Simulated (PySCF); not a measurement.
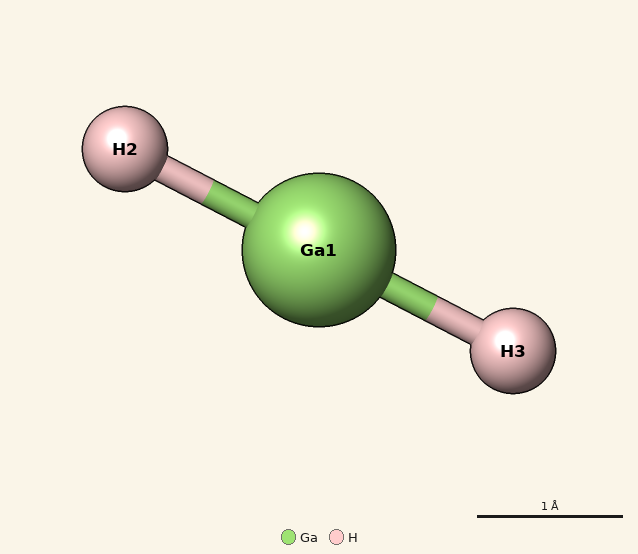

Numbered structure. The species has charge +1 and is a spin singlet. The computed structure is the end point of a PBE0/def2-TZVP optimisation.

Question: What is the geometry at Ga1?

Answer: Ga1 has 2 neighbours (H2 at 1.53, H3 at 1.53 Å); the arrangement is linear.

Timing: the calculation behind this (3 atoms in its input) took 3.6 s (wall time) on 4 threads (processor not recorded).
